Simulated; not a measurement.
**Run report: TaH₂ClOF₄, geometry relaxation (part 1 of 2)**

The run: geometry relaxation of TaH₂ClOF₄. Method and program: RKS BHLYP/def2-SVP.

The input holds or restrains some coordinates. It belongs to a series of runs on one base structure; here: pulled along the bonds that form and break, towards end A.

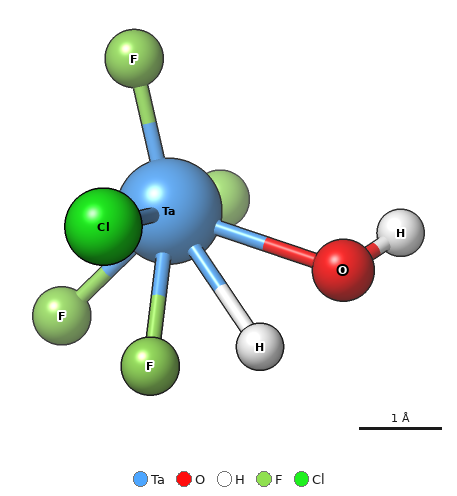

Fig. 1: The input geometry (ball-and-stick view, seen at a tilt). Sticks mark near contacts. Bond lengths as drawn: Cl–Ta 2.47 Å, F–Ta 1.93 to 2.23 Å, H–O 1.01 Å, H–Ta 2.31 Å and O–Ta 2.37 Å.

## Input file
```yaml
crystal:
  periodic: [false, false, false]
  atoms:
    - { symbol: Ta, position_ang: [0.0, 0.0, 0.0] }
    - { symbol: O, position_ang: [2.37, 0.0, 0.0] }
    - { symbol: H, position_ang: [2.7071, -0.5308, 0.7903] }
    - { symbol: F, position_ang: [0.0, 0.0, 1.93] }
    - { symbol: Cl, position_ang: [0.0, 0.0, -2.47] }
    - { symbol: F, position_ang: [-0.965, 1.6714, 0.0] }
    - { symbol: F, position_ang: [-0.965, -1.6714, 0.0] }
    - { symbol: F, position_ang: [0.7032, 1.6809, -1.2857] }
    - { symbol: H, position_ang: [1.8595, 1.0922, -0.8353] }
basis:
  gaussian: { orbitals: def2-SVP }
hamiltonian:
  xc: { name: BHLYP }
relax:
  f_tol: 0.15
  max_steps: 25
  restrain:
    - { distance: [0, 7], at: 3.13, k: 30.0 }
    - { distance: [8, 1], at: 2.21, k: 30.0 }
    - { distance: [0, 1], at: 2.02, k: 30.0 }
    - { distance: [8, 7], at: 0.92, k: 30.0 }
output:
  orbitals: {}
```

Launched with:
```bash
dft run input.yaml --threads 4 --pin off --max-ram 5120MiB --backend cpu --events-out ev --progress --plain --runs-dir out
```

## Output
```
The last accepted step is kept in [file] (removed where the run ends without a failure and the disk answers)
Engine: dft, aarch64-unknown-linux-gnu
Functional definition: BHLYP
  parameter a = 0.5
  exchange = (1 - a)*b88_x + a*exact_x
  correlation = lyp_c
1326 factors; integrals over basis functions are off by at most 4.7e-4 eV
mean field evaluation 1: about -26988.2257 eV, gradient 8.2e1 eV
mean field evaluation 2: about -26883.2780 eV, gradient 2.4e2 eV
mean field evaluation 4: about -27001.6723 eV, gradient 8.8e0 eV
mean field evaluation 8: about -27001.9954 eV, gradient 1.2e0 eV
mean field evaluation 16: about -27001.9994 eV, gradient 3.5e-3 eV
mean field -27001.99938934 eV, -992.3051749458 hartree, gradient 3.5e-5 eV, S^2 0.000000; 0 other end points of the search recorded, 0 dependent functions left out
the calculation of the forces begins
reference -27001.99959936 eV, -992.3051826639 hartree; 38, 38 occupied and 92, 92 virtual orbitals, 1326 factors
relax step   1: F+E_penalty+E_count = -27001.99938934 eV  Δ(F+E_penalty+E_count) = +0.000e0 eV  max|allowed force component| = 7.037e0 eV/Å  E_restraint = 25.35918125 eV  max|allowed force component, restraints' pulls added| = 2.700e1 eV/Å  Δτ_max = 0.0000 Å  (38 SCF iters, accepted)
  distance Ta 0 - F 7 = 2.2300 Å
  distance H 8 - O 1 = 1.4667 Å
  distance Ta 0 - O 1 = 2.3700 Å
  distance H 8 - F 7 = 1.3735 Å
these checks for a lower state are left out or cut short: starts, cluster_reference, orbital_swaps, neighbouring_geometries, increment
1326 factors; integrals over basis functions are off by at most 5.2e-4 eV
mean field evaluation 32: about -27003.6271 eV, gradient 3.3e-5 eV
mean field -27003.62713192 eV, -992.3649933822 hartree, gradient 3.3e-5 eV, S^2 0.000000; 0 other end points of the search recorded, 0 dependent functions left out
[... from here on the field's lines of each further geometry are left out, up to the last ...]
relax step   2: F+E_penalty+E_count = -27003.62713192 eV  Δ(F+E_penalty+E_count) = -1.628e0 eV  max|allowed force component| = 6.413e0 eV/Å  E_restraint = 11.84076010 eV  max|allowed force component, restraints' pulls added| = 1.860e1 eV/Å  Δτ_max = 0.1949 Å  (43 SCF iters, accepted)
relax step   3: F+E_penalty+E_count = -27005.02111979 eV  Δ(F+E_penalty+E_count) = -1.394e0 eV  max|allowed force component| = 5.010e0 eV/Å  E_restraint = 3.97761159 eV  max|allowed force component, restraints' pulls added| = 9.435e0 eV/Å  Δτ_max = 0.1947 Å  (42 SCF iters, accepted)
relax step   4: F+E_penalty+E_count = -27006.10201989 eV  Δ(F+E_penalty+E_count) = -1.081e0 eV  max|allowed force component| = 3.936e0 eV/Å  E_restraint = 0.79671010 eV  max|allowed force component, restraints' pulls added| = 6.590e0 eV/Å  Δτ_max = 0.1949 Å  (40 SCF iters, accepted)
relax step   5: F+E_penalty+E_count = -27006.92841169 eV  Δ(F+E_penalty+E_count) = -8.264e-1 eV  max|allowed force component| = 2.032e0 eV/Å  E_restraint = 0.08069603 eV  max|allowed force component, restraints' pulls added| = 1.151e0 eV/Å  Δτ_max = 0.1947 Å  (39 SCF iters, accepted)
relax step   6: F+E_penalty+E_count = -27007.21609158 eV  Δ(F+E_penalty+E_count) = -2.877e-1 eV  max|allowed force component| = 2.019e0 eV/Å  E_restraint = 0.05593478 eV  max|allowed force component, restraints' pulls added| = 5.691e-1 eV/Å  Δτ_max = 0.2000 Å  (33 SCF iters, accepted)
relax step   7: F+E_penalty+E_count = -27007.34745654 eV  Δ(F+E_penalty+E_count) = -1.314e-1 eV  max|allowed force component| = 1.589e0 eV/Å  E_restraint = 0.05370886 eV  max|allowed force component, restraints' pulls added| = 4.557e-1 eV/Å  Δτ_max = 0.2000 Å  (34 SCF iters, accepted)
relax step   8: F+E_penalty+E_count = -27007.36874379 eV  Δ(F+E_penalty+E_count) = -2.129e-2 eV  max|allowed force component| = 1.801e0 eV/Å  E_restraint = 0.05132418 eV  max|allowed force component, restraints' pulls added| = 2.117e-1 eV/Å  Δτ_max = 0.0732 Å  (35 SCF iters, accepted)
relax step   9: F+E_penalty+E_count = -27007.38071863 eV  Δ(F+E_penalty+E_count) = -1.197e-2 eV  max|allowed force component| = 1.700e0 eV/Å  E_restraint = 0.05069315 eV  max|allowed force component, restraints' pulls added| = 2.433e-1 eV/Å  Δτ_max = 0.0533 Å  (35 SCF iters, accepted)
relax step  10: F+E_penalty+E_count = -27007.37607104 eV  Δ(F+E_penalty+E_count) = +4.648e-3 eV  max|allowed force component| = 1.758e0 eV/Å  E_restraint = 0.04890498 eV  max|allowed force component, restraints' pulls added| = 1.205e0 eV/Å  Δτ_max = 0.1984 Å  (32 SCF iters, rejected (line search))
relax step  11: F+E_penalty+E_count = -27007.39100013 eV  Δ(F+E_penalty+E_count) = -1.028e-2 eV  max|allowed force component| = 1.689e0 eV/Å  E_restraint = 0.04585516 eV  max|allowed force component, restraints' pulls added| = 1.170e-1 eV/Å  Δτ_max = 0.0992 Å  (35 SCF iters, accepted)
relax step  12: F+E_penalty+E_count = -27007.39284438 eV  Δ(F+E_penalty+E_count) = -1.844e-3 eV  max|allowed force component| = 1.713e0 eV/Å  E_restraint = 0.04279268 eV  max|allowed force component, restraints' pulls added| = 2.895e-1 eV/Å  Δτ_max = 0.0989 Å  (35 SCF iters, accepted)
the calculation of the forces begins
reference -27007.39453414 eV, -992.5034428602 hartree; 38, 38 occupied and 92, 92 virtual orbitals, 1326 factors
relax step  13: F+E_penalty+E_count = -27007.39432263 eV  Δ(F+E_penalty+E_count) = -1.478e-3 eV  max|allowed force component| = 1.715e0 eV/Å  E_restraint = 0.04084045 eV  max|allowed force component, restraints' pulls added| = 5.593e-2 eV/Å  Δτ_max = 0.0826 Å  (35 SCF iters, accepted)
  distance Ta 0 - F 7 = 3.1225 Å
  distance H 8 - O 1 = 2.2080 Å
  distance Ta 0 - O 1 = 1.9684 Å
  distance H 8 - F 7 = 0.9196 Å
1326 factors; integrals over basis functions are off by at most 8.3e-4 eV
mean field evaluation 128: about -27007.3943 eV, gradient 1.0e-3 eV
```

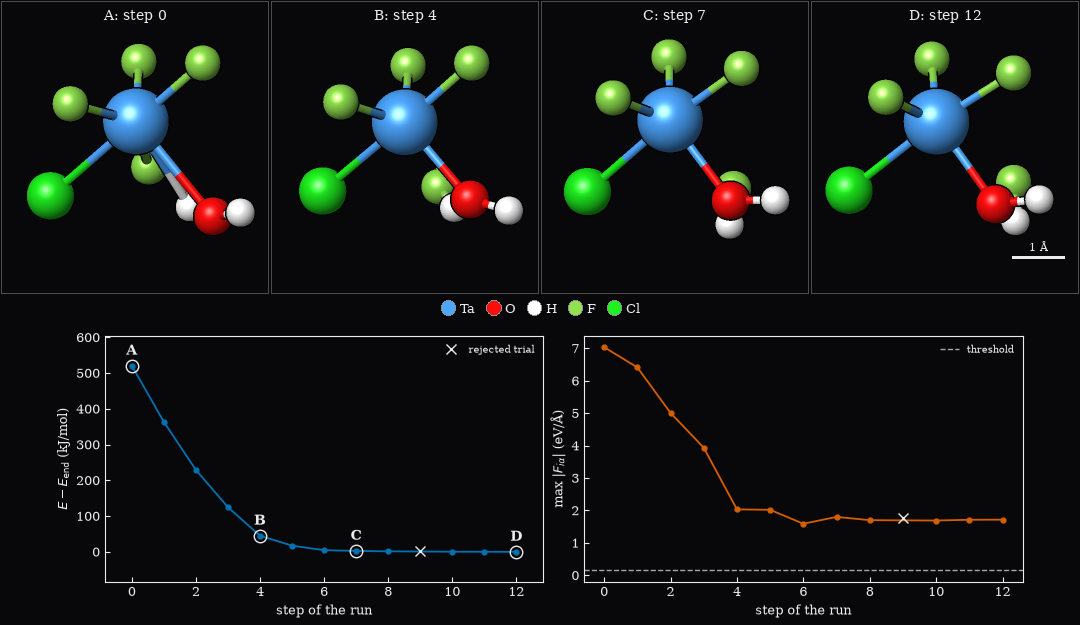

Fig. 2: Frames of the restrained relaxation (ball-and-stick view, seen at a tilt) above the curves, on which the letters mark them (the first geometry is step 0 here and step 1 in the log).

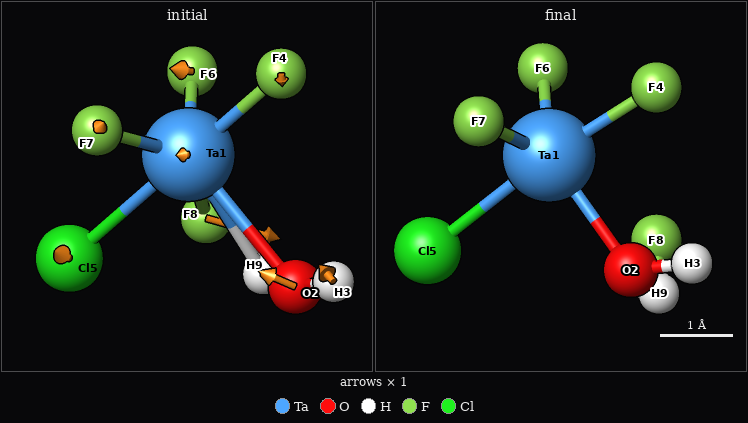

Fig. 3: Before (left) and after (right) the restrained relaxation, at one scale (ball-and-stick view, seen at a tilt). The orange arrows give the displacements, at true length. F8 moves most after the best rigid fit: 1.14 Å. By element the largest moves are F 1.14 Å, H 0.70 Å, O 0.62 Å, Cl 0.46 Å, Ta 0.23 Å. Distances before and after: Ta1–F8 2.230 → 3.123 Å, Ta1–H9 2.313 → 3.129 Å, F8–H9 1.373 → 0.920 Å, Ta1–O2 2.370 → 1.968 Å. New bonds form: F8–H9 (1.37 → 0.92 Å). Bonds break: Ta1–F8 (2.23 → 3.12 Å), Ta1–H9 (2.31 → 3.13 Å). Among the angles that change: O2–Ta1–F6 120.0° → 129.5°, Ta1–O2–H3 109.5° → 118.8°, F4–Ta1–Cl5 180.0° → 174.3°. Over 12 geometry steps the energy falls by 520.5 kJ/mol. The largest force component goes from 7 to 1.7 eV/Å. The line search rejected the trial step at point 9 (counted from 0) and went back. (Atoms are counted from 1 in the order of the input.)

```
mean field -27007.39432263 eV, -992.5034350873 hartree, gradient 2.7e-5 eV, S^2 0.000000; 1 other end points of the search recorded, 0 dependent functions left out
the calculation of the forces begins
reference -27007.39453414 eV, -992.5034428602 hartree; 38, 38 occupied and 92, 92 virtual orbitals, 1326 factors
Total energy: -27007.39453414 eV, -992.5034428602 hartree
Atom 0 at    -0.090011    -0.200925    -0.031941 Å, force     1.715331     0.111795    -0.141422 eV/Å
Atom 1 at     1.871193    -0.306056    -0.163191 Å, force    -1.557397     0.144896     0.060714 eV/Å
Atom 2 at     2.388872    -0.304128     0.644471 Å, force    -0.015032     0.005113    -0.014495 eV/Å
Atom 3 at     0.212956     0.074037     1.806561 Å, force    -0.005529    -0.005517     0.016782 eV/Å
Atom 4 at    -0.249757    -0.462453    -2.333203 Å, force     0.000995     0.000976    -0.035541 eV/Å
Atom 5 at    -1.192397     1.286380    -0.031068 Å, force    -0.005677    -0.001475    -0.005942 eV/Å
Atom 6 at    -0.945716    -1.794750     0.331865 Å, force    -0.002716    -0.001474     0.010970 eV/Å
Atom 7 at     1.538431     2.295428    -0.962809 Å, force    -0.113864    -0.193913     0.052413 eV/Å
Atom 8 at     2.176229     1.654765    -1.131383 Å, force    -0.016111    -0.060400     0.056521 eV/Å
Dipole moment:     0.504278    -0.185093     0.122204 e Å
```

## Trajectory as extended XYZ (Å, eV, eV/Å), 13 frames, from step=1 to step=13
```
9
Properties=species:S:1:pos:R:3:forces:R:3 step=1 energy=-27001.99939
Ta    0.0000    0.0000    0.0000    0.0010   2.4215  -2.2667
O     2.3700    0.0000    0.0000   -4.4031  -0.2117   0.2635
H     2.7071   -0.5308    0.7903   -0.4551   1.7938  -1.7191
F     0.0000    0.0000    1.9300    0.3358  -0.1769  -1.8155
Cl    0.0000    0.0000   -2.4700   -1.6878  -4.3147  -0.2053
F    -0.9650    1.6714    0.0000   -0.6824  -3.1163   1.7311
F    -0.9650   -1.6714    0.0000    1.3183   2.3090   0.0734
F     0.7032    1.6809   -1.2857    7.0373   0.3582   4.2558
H     1.8595    1.0922   -0.8353   -1.4640   0.9370  -0.3171
9
Properties=species:S:1:pos:R:3:forces:R:3 step=2 energy=-27003.62713
Ta    0.0192   -0.0832    0.0600    1.1408   3.7310  -3.7236
O     2.2857   -0.0821    0.0530   -4.7593   0.0917  -0.1986
H     2.7121   -0.5292    0.7968   -0.0774   0.4817  -0.3050
F     0.0035   -0.0034    1.9284    0.1605  -0.2494  -0.3658
Cl   -0.0121   -0.0348   -2.4619   -1.0731  -2.7871   1.2252
F    -0.9594    1.6291    0.0137    0.5820  -3.5817   1.1291
F    -0.9604   -1.6646    0.0020    0.6074   0.8227   0.3850
F     0.8522    1.7955   -1.3370    6.4133  -1.3994   3.8671
H     1.7690    1.2152   -0.9256   -2.9941   2.8905  -2.0133
```

Run time: the BHLYP/def2-SVP relaxation behind this (9 atoms in its input) took 45 s (wall time) on 4 threads of Arm Neoverse V1, with a peak memory of 0.36 GiB. The host was shared, and the program was a development build.
